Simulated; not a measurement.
**Run report: Pt$_{2}$HS$_{4}$, single-point calculation (part 1 of 2)**

System: Pt$_{2}$HS$_{4}$ (slab, 14 atoms in the cell).
Method: DFT PBE+D3(BJ), scalar-relativistic, plane waves, PAW, PAW set soft_1, no spin polarisation.

Figures and captions count atoms from 1; the log counts them from 0 in places.

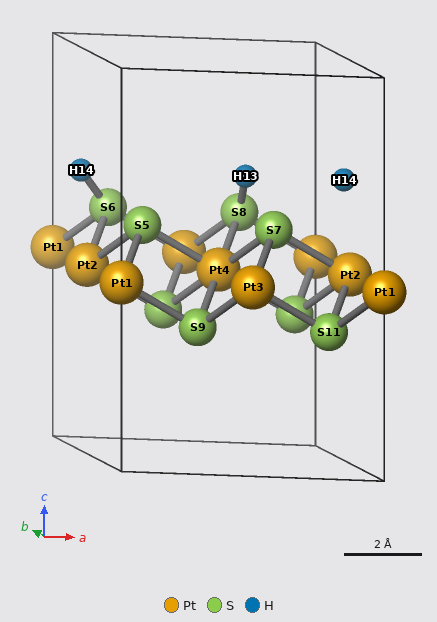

Fig. 1: The structure (ball-and-stick view of the cell of the calculation, with the vacuum cut short, seen slightly off an axis; atoms are numbered from 1 in the order of the input). An atom can appear more than once, as a periodic image.

**The input**
```yaml
crystal:
  lattice:
    - [7.0826088352, 0.0, 0.0]
    - [-3.5413044176, 6.1337191764, 0.0]
    - [0.0, 0.0, 20.4838788096]
  atoms:
    - { symbol: Pt, position: [0.0, 0.0, 0.2559056053] }
    - { symbol: Pt, position: [0.0, 0.5, 0.2559056053] }
    - { symbol: Pt, position: [0.5, 0.0, 0.2559056053] }
    - { symbol: Pt, position: [0.5, 0.5, 0.2559056053] }
    - { symbol: S, position: [0.1666666667, 0.3333333333, 0.3165356947] }
    - { symbol: S, position: [0.1666666667, 0.8333333333, 0.3165356947] }
    - { symbol: S, position: [0.6666666667, 0.3333333333, 0.3165356947] }
    - { symbol: S, position: [0.6666666667, 0.8333333333, 0.3165356947] }
    - { symbol: S, position: [0.3333333333, 0.1666666667, 0.1952755158] }
    - { symbol: S, position: [0.3333333333, 0.6666666667, 0.1952755158] }
    - { symbol: S, position: [0.8333333333, 0.1666666667, 0.1952755158] }
    - { symbol: S, position: [0.8333333333, 0.6666666667, 0.1952755158] }
    - { symbol: H, position: [0.6462553751, 0.6666666667, 0.3697482728] }
    - { symbol: H, position: [1.0204112916, 0.6666666667, 0.3697482728] }
basis:
  ecutwfc: 420
kpoints:
  mp_grid: { grid: [6, 6, 1] }
hamiltonian:
  xc: pbe
  pseudopotentials: { kind: paw, paw: { folder: soft_1 } }
  dispersion: d3bj
scf:
  occupations: { method: gaussian, width: 0.05 }
output:
  forces: true
  eigenvalues: true
  write_density: true
  write_potential: true
  elf: true
  volumetric_format: npy
efield:
  axis: 3
  dipole_correction: true
  ramp_width: 0.04
```

Run on 2 threads of Intel Xeon (Sapphire Rapids), 192 GiB of memory available, shared host.

Command:
```bash
dft run input.yaml --threads 2 --pin off --max-ram 6144MiB --backend cpu --events-out ev --progress --plain --runs-dir out
```

**Output**
```
Engine: dft, x86_64-unknown-linux-gnu
Pseudopotentials: kind: paw
Pseudopotential: Pt, paw, valence charge 18, recommended cutoff 420 eV (normal), [file]
Pseudopotential: S, paw, valence charge 6, recommended cutoff 420 eV (normal), [file]
Pseudopotential: H, paw, valence charge 1, recommended cutoff 420 eV (normal), [file]
Functional definition: PBE
  parameter kappa = 0.804
  parameter beta = 0.06672455060314922
  exchange = pbe_x(kappa = kappa, mu = beta*pi^2/3)
  correlation = pbe_c(beta = beta)
Crystal: 14 atoms, lattice volume = 889.876 Å³
Basis set: ecut = 420 eV, 17463 PW (Γ), exchange–correlation on 96×96×288 points (8 copies of the dense FFT grid, shifted against one another)
Bands: 75, of which v1, the nominal top of the filled ones, is band 61 counted from 1 (60 counted from 0)
Symmetry: 2 space group operations
Space group: Cm (ITA 8), of the structure as read, at distance tolerance 9.6e-5 Å
k-points: 13 of 36 (time reversal used)
Non-local potential: Pt, projectors of the file, l = 0: 3, l = 1: 2, l = 2: 2, l = 3: 1
Non-local potential: S, projectors of the file, l = 0: 2, l = 1: 2, l = 2: 1
Non-local potential: H, projectors of the file, l = 0: 2, l = 1: 1
PAW form: soft (Blöchl's): semilocal exchange-correlation on the pseudo side does not see the compensation charge
PAW one-centre angular grid: Pt, 590 points (default); XC on 64 Gauss nodes
PAW one-centre angular grid: S, 110 points (default); XC on 64 Gauss nodes
PAW one-centre angular grid: H, 110 points (default); XC on 64 Gauss nodes
Initial density: superposition of atomic densities (neutral atoms: chi_scale 0, normalization atom)
Initial wavefunctions: pseudopotential atomic-orbital guess
Functional: x = pbe(κ = 0.804, μ = 0.2195149727645171), c = pbe(β = 0.06672455060314922)
SCF iter   1: F=—  HF=-57356.827071 eV  |F-HF|=—  |Δ(HF+E_count)|=         —  Δρ=4.90e-2  dr2=2.63e1  ethr=3.10e-3  p=0.000 e·Å  D=2.86e-6 V/Å  ΔV_dip=-0.00 eV  dr2_dipole=3.04e-2  V_vac-E_F(+/−)=4.60/4.60 eV  ⟨swp⟩=11.1  Hψ=5332  notcnv=0  defer=7
efield: sawtooth ramp at fractional position 0.7625 (placed from the atoms, in the widest stretch of the axis that holds none; the zero of the levels goes with the place), width 0.0400; the density the first Hamiltonian is built on has a dipole p = 0.000 e·Å; the dipole correction subtracts the counter field D = 2.86e-6 V/Å, which shifts the + side's vacuum level by -0.00 eV against the − side's; the planar-averaged density in the ramp window peaks in size at 5.4e-6 e/Å³
preconditioner: auto → LDOS  [metal: Δε(μ)=0.031 eV  Ē_g=8.712 eV  σ=0.050 eV  W_gap=0.34  n_scr=108 (ndim 8)  ℏωp=11.8 eV  f_vac=0.691  D(μ)=5.31/eV (n_scr^D=12)  β→1.0]
SCF iter   2: F=—  HF=-57360.712856 eV  |F-HF|=—  |Δ(HF+E_count)|=    3.89e0  Δρ=5.41e-2  dr2=4.22e1  ethr=3.10e-3  p=0.391 e·Å  D=7.96e-2 V/Å  ΔV_dip=-1.63 eV  dr2_dipole=9.26e-1  V_vac-E_F(+/−)=4.52/6.15 eV  ⟨swp⟩=4.0  Hψ=2744  notcnv=0  defer=69
SCF iter   3: F=—  HF=-57352.453275 eV  |F-HF|=—  |Δ(HF+E_count)|=    8.26e0  Δρ=1.35e-2  dr2=2.19e0  ethr=3.10e-3  p=0.153 e·Å  D=3.10e-2 V/Å  ΔV_dip=-0.64 eV  dr2_dipole=7.23e-5  V_vac-E_F(+/−)=4.54/5.18 eV  ⟨swp⟩=3.1  Hψ=2171  notcnv=0  defer=78
SCF iter   4: F=—  HF=-57352.366293 eV  |F-HF|=—  |Δ(HF+E_count)|=   8.70e-2  Δρ=8.58e-3  dr2=3.05e0  ethr=1.80e-3  p=0.250 e·Å  D=5.08e-2 V/Å  ΔV_dip=-1.04 eV  dr2_dipole=3.68e-1  V_vac-E_F(+/−)=4.25/5.29 eV  ⟨swp⟩=3.0  Hψ=1810  notcnv=0  defer=81
SCF iter   5: F=—  HF=-57352.003590 eV  |F-HF|=—  |Δ(HF+E_count)|=   3.63e-1  Δρ=3.03e-3  dr2=1.08e-1  ethr=1.80e-3  p=0.153 e·Å  D=3.12e-2 V/Å  ΔV_dip=-0.64 eV  dr2_dipole=2.09e-3  V_vac-E_F(+/−)=4.38/5.02 eV  ⟨swp⟩=3.1  Hψ=1320  notcnv=0  defer=81
SCF iter   6: F=—  HF=-57351.998345 eV  |F-HF|=—  |Δ(HF+E_count)|=   5.25e-3  Δρ=1.96e-3  dr2=5.89e-2  ethr=8.84e-5  p=0.160 e·Å  D=3.26e-2 V/Å  ΔV_dip=-0.67 eV  dr2_dipole=2.90e-3  V_vac-E_F(+/−)=4.34/5.01 eV  ⟨swp⟩=2.0  Hψ=1550  notcnv=0  defer=81
SCF iter   7: F=—  HF=-57351.995128 eV  |F-HF|=—  |Δ(HF+E_count)|=   3.22e-3  Δρ=1.17e-3  dr2=2.36e-2  ethr=4.83e-5  p=0.160 e·Å  D=3.26e-2 V/Å  ΔV_dip=-0.67 eV  dr2_dipole=1.09e-3  V_vac-E_F(+/−)=4.34/5.00 eV  ⟨swp⟩=2.4  Hψ=1147  notcnv=0  defer=81
SCF iter   8: F=—  HF=-57351.993478 eV  |F-HF|=—  |Δ(HF+E_count)|=   1.65e-3  Δρ=5.45e-4  dr2=6.11e-3  ethr=1.93e-5  p=0.161 e·Å  D=3.28e-2 V/Å  ΔV_dip=-0.67 eV  dr2_dipole=6.56e-4  V_vac-E_F(+/−)=4.33/5.00 eV  ⟨swp⟩=1.8  Hψ=1122  notcnv=0  defer=81
SCF iter   9: F=—  HF=-57351.993299 eV  |F-HF|=—  |Δ(HF+E_count)|=   1.79e-4  Δρ=2.88e-4  dr2=1.81e-3  ethr=5.01e-6  p=0.159 e·Å  D=3.24e-2 V/Å  ΔV_dip=-0.66 eV  dr2_dipole=2.48e-4  V_vac-E_F(+/−)=4.34/5.00 eV  ⟨swp⟩=2.3  Hψ=1381  notcnv=0  defer=81
SCF iter  10: F=—  HF=-57351.993166 eV  |F-HF|=—  |Δ(HF+E_count)|=   1.33e-4  Δρ=1.73e-4  dr2=6.45e-4  ethr=1.48e-6  p=0.158 e·Å  D=3.20e-2 V/Å  ΔV_dip=-0.66 eV  dr2_dipole=8.18e-5  V_vac-E_F(+/−)=4.35/5.00 eV  ⟨swp⟩=2.4  Hψ=1337  notcnv=0  defer=81
SCF iter  11: F=—  HF=-57351.993087 eV  |F-HF|=—  |Δ(HF+E_count)|=   7.98e-5  Δρ=8.88e-5  dr2=1.69e-4  ethr=5.29e-7  p=0.155 e·Å  D=3.16e-2 V/Å  ΔV_dip=-0.65 eV  dr2_dipole=1.73e-5  V_vac-E_F(+/−)=4.35/5.00 eV  ⟨swp⟩=2.1  Hψ=1390  notcnv=0  defer=81
SCF iter  12: F=—  HF=-57351.993095 eV  |F-HF|=—  |Δ(HF+E_count)|=   8.88e-6  Δρ=4.73e-5  dr2=2.89e-5  ethr=1.39e-7  p=0.154 e·Å  D=3.14e-2 V/Å  ΔV_dip=-0.64 eV  dr2_dipole=8.33e-7  V_vac-E_F(+/−)=4.36/5.00 eV  ⟨swp⟩=2.0  Hψ=1351  notcnv=0  defer=81
SCF iter  13: F=—  HF=-57351.993494 eV  |F-HF|=—  |Δ(HF+E_count)|=   3.98e-4  Δρ=1.61e-5  dr2=3.05e-6  ethr=2.37e-8  p=0.154 e·Å  D=3.13e-2 V/Å  ΔV_dip=-0.64 eV  dr2_dipole=1.33e-9  V_vac-E_F(+/−)=4.36/5.00 eV  ⟨swp⟩=2.0  Hψ=1441  notcnv=0  defer=81
SCF iter  14: F=—  HF=-57351.993498 eV  |F-HF|=—  |Δ(HF+E_count)|=   4.29e-6  Δρ=6.44e-6  dr2=6.61e-7  ethr=2.50e-9  p=0.154 e·Å  D=3.13e-2 V/Å  ΔV_dip=-0.64 eV  dr2_dipole=3.34e-8  V_vac-E_F(+/−)=4.36/5.00 eV  ⟨swp⟩=2.0  Hψ=1360  notcnv=0  defer=81
SCF iter  15: F=-57351.993499 eV  HF=-57351.993499 eV  |F-HF|=2.86e-7  |Δ(HF+E_count)|=   5.60e-7  Δρ=2.17e-6  dr2=8.79e-8  ethr=8.20e-11  p=0.154 e·Å  D=3.13e-2 V/Å  ΔV_dip=-0.64 eV  dr2_dipole=1.36e-8  V_vac-E_F(+/−)=4.36/5.00 eV  ⟨swp⟩=24.7  Hψ=9340  notcnv=0
SCF 1 converged in 15 iterations: F = -57351.993499 eV  dr2 = 8.79e-8
  greatest PAW one-centre occupation: 1.000 electrons in one spin orbital (limit 2), on the Pt atom at site 3 (counted from 0), in its partial waves of l = 0
```

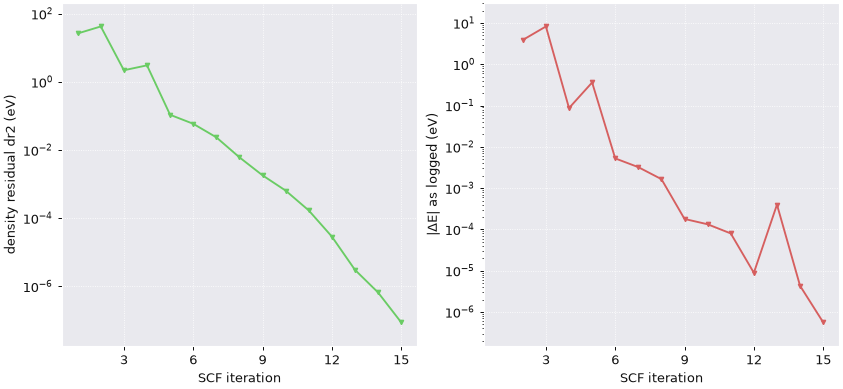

Fig. 2: Convergence of the self-consistent field: density residual dr2 and size of the energy change against the SCF iteration. The residual falls almost steadily, with no more than small rises.

```
WARN: The input density's exchange-correlation potential varies sharply where the density is thin. Do not read a vacuum level from v_tot or v_xc, or from such a field of the output density. On a cell that repeats whose density bears no net charge and no dipole along the vacuum's axis use v_es (v_loc + v_h of the components); under efield.dipole_correction with no amplitude use v_es + v_field, which holds any external_charges[].barrier, or the levels of the report's work_function block, which leave it out; under a non-zero efield.amplitude the vacuum is tilted and has no level; on a cell that repeats and bears such a dipole with no correction it is tilted too, and efield.dipole_correction with no amplitude gives each side of its ramp a level where efield: is served; in a cell that repeats whose density bears a net charge (total_charge, or a fill off its count) it is curved and has none; of a slab under crystal.periodic whose density bears no net charge use v_es, which has a level on each side, short of where the two are joined; of another it falls or rises all the way out and has none; of a slab beside external_charges read slab_vacuum_level instead, which it has where they leave it neutral. The grid or the basis barely resolves most such structure, and the values can differ between equally converged runs; as a rule a tighter scf.convergence.dr2_threshold does not remove it. Where the density itself ripples (under the LDA too) a higher basis.ecutwfc lessens it. The files hold the spikes' plane waves up to the density's cutoff. Files: v_tot and the like, and their columns of v_z.tsv (output.write_potential); v_xc and the like, and their columns of v_comp_z.tsv (output.write_potential_components); where files of the output density stand in their place, no point of their own thin density is over the threshold below, and this is of outcome.potential() and, of a run that writes arrays (npy), the arrays of these names. Measured: with its Gaussian average of σ = 0.25 Å subtracted twice, the exchange-correlation potential is over 0.1 eV at 1307 of the grid points where the equally averaged density (valence and model cores) is under 1e-3 e/Å³, and 0.155 eV at the most among them, at an averaged density of 1.6e-7 e/Å³. See output.write_potential in the manual, Limitations
SCF converged after 15 iterations
Free energy (F): -57351.993499 eV
Harris-Foulkes:  -57351.993499 eV  (|F-HF|=2.86e-7)
Internal energy: -57351.986274 eV  (E = F + TS)
E sigma→0 (E₀):  -57351.989887 eV
Entropy (-TS):   -0.007225 eV (-0.516 meV/atom)
Fermi energy:    -0.594276 eV
Dipole field:    D = 0.031407 V/Å  (p = 0.154450 e·Å, saw-weighted, corrected)
Work function:   Φ+ = 4.3542 eV   Φ− = 4.9975 eV
Levels:          The Fermi level and band energies are counted from a zero that moves with the ramp; work functions are not
```

Run time: the PBE+D3(BJ) single point behind this (14 atoms in its input) needed 47 s of wall time on 2 threads of Intel Xeon Platinum 8488C (Sapphire Rapids). The machine was shared, so the time is rough. The program was a development build.
